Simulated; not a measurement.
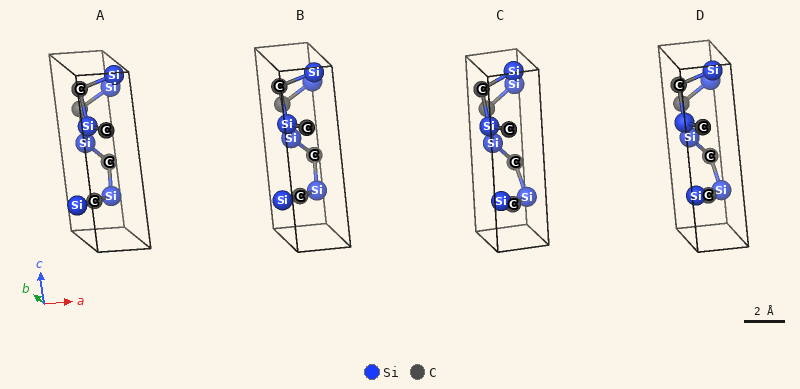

4 geometries from one relaxation of a crystal of Si$_{3}$C$_{2}$ (a generated structure, set up in P1) (coarse preliminary run), in shuffled order. Style: ball-and-stick. Shown: the cell of the calculation, slightly off an axis.

These are results of an electronic-structure code, DFT PBE, scalar-relativistic, plane waves, PAW, not measurements. Settings: plane-wave cutoff 420 eV; k-point mesh 6 × 4 × 2; occupations gaussian; smearing width 0.1 eV; no spin polarisation; cell and atoms relaxed; force threshold 0.04 eV/Å; at most 70 steps.

Q: Put them in the order of the run, from the start to the converged end.

A: C, D, B, A. They are steps 0, 4, 9, 21, at +86.3 meV per atom, +39.7 meV per atom, +21.2 meV per atom relative to the last. The largest move relative to the cell is that of a Si atom, 1.05 Å roughly along −a. Largest moves by element: Si 1.05 Å, C 0.84 Å. Cell: a 2.927 → 2.970 Å (+1.5 %), b 4.882 → 4.919 Å (+0.8 %), c 8.862 → 8.969 Å (+1.2 %), α 75.2° → 74.2°, β 85.1° → 92.3°, γ 74.5° → 79.8°. Volume +4.8 %. Among the contacts that change: Si–Si 2.614 → 3.848 Å, C–Si 2.082 → 3.153 Å, C–Si 2.566 → 3.444 Å, Si–Si 2.759 → 3.303 Å. Among the angles between lasting bonds that change: C–Si–C 168.2° → 129.2°, Si–C–Si 80.4° → 108.9°, Si–Si–C 139.9° → 112.7°. The space group stays P1 (No. 1). After 16 accepted moves (21 points after the start) the energy has fallen by 86.3 meV per atom. The largest force component goes from 0.76 to 0.015 eV/Å. Pressure: 0.44 GPa at the start and 0.02 GPa at the end. The line search rejected the trial steps at points 11, 16, 19 of the run, counted from 0. At 2 points the geometry stayed and the basis and grid were re-selected for the new cell (energy shift of 2.4 meV per atom at most each time). Cost: 6.2 min on 1 thread of Arm Neoverse N1, with other jobs on the host, peak memory 0.4 GiB.
